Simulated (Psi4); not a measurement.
**HF/aug-cc-pVDZ run of SiNH3F− (SMILES N[SiH-]F)**

Aim: the vertical singlet–triplet gap of SiNH3F− at HF/aug-cc-pVDZ, from 2 runs. 

The results are computed with Psi4 1.11.

1 further run of the same task is left out (set aside as unsound or not needed).

**1. The structure to begin with**

SiNH3F− has 6 atoms, charge -1, and is taken as a singlet. As SMILES, `N[SiH-]F`. The coordinates come from a GFN2-xTB relaxation. This is one conformer, not always the lowest.

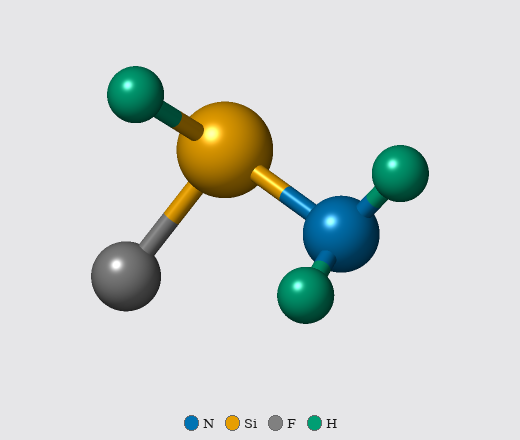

The structure, seen from a chosen angle (nitrogen blue, silicon amber, fluorine grey, hydrogen teal).

**2. Energy and gradient at HF/aug-cc-pVDZ**

fh3nsi.py reads:

```python
import psi4

psi4.set_memory(1600000000)
psi4.set_num_threads(1)
psi4.core.set_output_file('fh3nsi.out', False)

m = psi4.geometry("""
-1 1
N     -0.706270     0.064100    -0.656360
Si    -0.018400    -0.572650     0.864030
F      1.343770    -1.362790     0.175370
H     -1.421390     0.759670    -0.473570
H     -0.032070     0.487510    -1.296370
H      0.834370     0.624160     1.386900
symmetry c1
""")

psi4.set_options(dict(basis='aug-cc-pVDZ', reference='rhf', puream=True, e_convergence=1e-09, d_convergence=1e-08, scf_type='pk'))

e_tot = psi4.gradient('scf')
print('gradient / Eh bohr^-1')
print(e_tot.np.round(6))
```

Started as:

```
$ python fh3nsi.py
```

fh3nsi.out:

```text
[...]
  Running in c1 symmetry.
[...]
  Nuclear repulsion =  105.937450292562033
[...]
  Multiplicity = 1
[...]
  Nalpha       = 17
  Nbeta        = 17
[...]
    Number of basis functions: 100
[...]
   @RHF iter   1:  -444.46067569024058   -8.67621e-01   5.99235e-03 ADIIS/DIIS
[...]
   @RHF iter  12:  -444.63728555827680   -1.50635e-11   5.06643e-09 DIIS
[...]
    Orbital Energies [Eh]
    ---------------------
    Doubly Occupied:
       1A    -68.589473     2A    -26.052241     3A    -15.354510
       4A     -5.925857     5A     -4.031441     6A     -4.030601
       7A     -4.028949     8A     -1.329992     9A     -0.939716
      10A     -0.513655    11A     -0.457104    12A     -0.419951
      13A     -0.415066    14A     -0.376586    15A     -0.300876
      16A     -0.212390    17A     -0.068678
[...]
  @RHF Final Energy:  -444.63728555827680
   => Energetics <=
    Nuclear Repulsion Energy =            105.9374502925620334
    One-Electron Energy =                -835.0552976425518636
    Two-Electron Energy =                 284.4805617917130007
    Total Energy =                       -444.6372855582768011
[...]
 Multipole Moments:
 ------------------------------------------------------------------------------------
     Multipole            Electronic (a.u.)      Nuclear  (a.u.)        Total (a.u.)
 ------------------------------------------------------------------------------------
 L = 1.  Multiply by 2.5417464519 to convert [e a0] to [Debye]
 Dipole X            :          2.5120954           -2.2741295            0.2379659
 Dipole Y            :         -3.4431538            4.1814664            0.7383126
 Dipole Z            :         -0.0024616           -1.0326147           -1.0350763
 Magnitude           :                                                    1.2934899
[...]
  -Total Gradient:
     Atom            X                  Y                   Z
    ------   -----------------  -----------------  -----------------
       1        0.001414942065    -0.018180406504     0.023640162263
       2       -0.008556636208     0.010253351383    -0.019619759001
       3        0.003458439859     0.001119569798     0.002411385409
       4       -0.003603913354     0.006836385039     0.003047921452
       5        0.008003306182     0.003947633089    -0.009186717705
       6       -0.000716138542    -0.003976532804    -0.000292992417
[...]
```

The script printed:

```text
gradient / Eh bohr^-1
[[ 0.001415 -0.01818   0.02364 ]
 [-0.008557  0.010253 -0.01962 ]
 [ 0.003458  0.00112   0.002411]
 [-0.003604  0.006836  0.003048]
 [ 0.008003  0.003948 -0.009187]
 [-0.000716 -0.003977 -0.000293]]
```

Run time: 20 s. Hardware: 1 thread of Intel Xeon Platinum 8259CL at 2.50GHz (Skylake/Cascade Lake), shared host; peak memory 0.46 GiB.

**3. The triplet, same level**

job.py reads:

```python
import psi4

psi4.set_memory('1600 MB')
psi4.set_num_threads(1)
psi4.set_output_file('psi4.out', False)

mol = psi4.geometry("""
-1 3
N
Si 1 1.786114
F 2 1.718744 1 97.35671
H 1 1.014212 2 111.26174 3 -166.81136
H 1 1.021486 4 107.09902 2 -126.79726
H 2 1.559796 3 93.08138 1 -103.38432
symmetry c1
""")

psi4.set_options({
    'basis': 'aug-cc-pVDZ',
    'reference': 'uhf',
    'puream': True,
    'e_convergence': 1e-09,
    'd_convergence': 1e-08,
    'scf_type': 'pk',
    'maxiter': 200,
})

result, w = psi4.gradient("hf", molecule=mol, return_wfn=True)
psi4.oeprop(w, "MAYER_INDICES", "WIBERG_LOWDIN_INDICES", "QUADRUPOLE")
print('gradient / Eh bohr^-1')
print(result.np.round(6))
print(f'energy = {w.energy():.10f} Eh')
```

Started as:

```
$ python job.py
```

psi4.out:

```text
[...]
  Running in c1 symmetry.
[...]
  Nuclear repulsion =  105.937441911409834
[...]
  Multiplicity = 3
[...]
  Nalpha       = 18
  Nbeta        = 16
[...]
    Number of basis functions: 100
[...]
   @UHF iter   1:  -444.36061248199854   -7.67558e-01   6.13128e-03 ADIIS/DIIS
[...]
   @UHF iter  23:  -444.57751437699625   -5.60476e-11   8.93040e-09 DIIS
[...]
   @S^2 Observed:                2.008423051E+00
[...]
    Orbital Energies [Eh]
    ---------------------
    Alpha Occupied:
       1A    -68.741269     2A    -26.146304     3A    -15.415344
       4A     -6.076346     5A     -4.186262     6A     -4.179839
       7A     -4.177999     8A     -1.423302     9A     -1.000484
      10A     -0.618474    11A     -0.523625    12A     -0.512893
      13A     -0.502025    14A     -0.462283    15A     -0.399343
      16A     -0.294760    17A     -0.254775    18A      0.028205
    Alpha Virtual:
      19A      0.132954    20A      0.145043    21A      0.151832
      22A      0.176496    23A      0.179808    24A      0.238977
      25A      0.250152    26A      0.263914    27A      0.296209
[...]
  @UHF Final Energy:  -444.57751437699625
   => Energetics <=
    Nuclear Repulsion Energy =            105.9374419114098345
    One-Electron Energy =                -831.6903794918823678
    Two-Electron Energy =                 281.1754232034763277
    Total Energy =                       -444.5775143769962483
  UHF NO Occupations:
  HONO-2 :   16  A 1.9964661
  HONO-1 :   17  A 1.0000000
[...]
  -Total Gradient:
     Atom            X                  Y                   Z
    ------   -----------------  -----------------  -----------------
       1        0.002542021392    -0.014732784591    -0.012847632644
       2       -0.053052924924     0.053743911390     0.039636198135
       3        0.014263531408    -0.026301313659    -0.004589058328
       4        0.005553254881     0.006505302276     0.001940544060
       5        0.009185075453    -0.006063736631    -0.011365755210
       6        0.021509041790    -0.013151378785    -0.012774296012
[...]
 Multipole Moments:
 ------------------------------------------------------------------------------------
     Multipole            Electronic (a.u.)      Nuclear  (a.u.)        Total (a.u.)
 ------------------------------------------------------------------------------------
 L = 1.  Multiply by 2.5417464519 to convert [e a0] to [Debye]
 Dipole X            :         -2.6290344            2.1602668           -0.4687677
 Dipole Y            :         -6.0299954            2.9193485           -3.1106468
 Dipole Z            :          5.9913623           -3.2455006            2.7458617
 Magnitude           :                                                    4.1755985
 L = 2.  Multiply by 1.3450342976 to convert [e a0^2] to [Debye ang]
 Quadrupole XX       :        -45.1792858            9.3974385          -35.7818473
 Quadrupole XY       :         -6.2697481            3.9260308           -2.3437173
[...]
```

Standard output:

```text
gradient / Eh bohr^-1
[[ 0.002542 -0.014733 -0.012848]
 [-0.053053  0.053744  0.039636]
 [ 0.014264 -0.026301 -0.004589]
 [ 0.005553  0.006505  0.001941]
 [ 0.009185 -0.006064 -0.011366]
 [ 0.021509 -0.013151 -0.012774]]
energy = -444.5775143770 Eh
```

Wall time 21 s (1 thread of Intel Xeon Platinum 8259CL at 2.50GHz (Skylake/Cascade Lake), shared host); peak memory 0.46 GiB.

**4. Results**

Level: HF/aug-cc-pVDZ.

| quantity | value |
| --- | --- |
| singlet: total energy | -444.63729 Eh |
| singlet: HOMO energy | -1.87 eV |
| singlet: LUMO energy | 4.05 eV |
| singlet: HOMO–LUMO gap (to an unbound level, set by the basis) | 5.92 eV |
| singlet: largest force on an atom | 1.535 eV/Å |
| triplet: total energy | -444.57751 Eh |
| triplet: HOMO energy (highest over α and β) | 0.77 eV |
| triplet: LUMO energy (lowest over α and β) | 3.29 eV |
| triplet: ⟨S²⟩ | 2.008 |
| triplet: largest force on an atom | 4.386 eV/Å |
| vertical energy of the triplet above the singlet | 1.626 eV |

**Reading.** At this shape the triplet lies 1.63 eV (38 kcal/mol) above the singlet. Its highest level lies above zero, so the electron may be held by the basis, which then sets this gap. The largest force (singlet) is 1.54 eV/Å: the shape isn't a stationary point for this species at this level. The HOMO (triplet) lies at positive energy, 0.77 eV: the electron is unbound at this level or held by a compact basis; values depend on the basis.
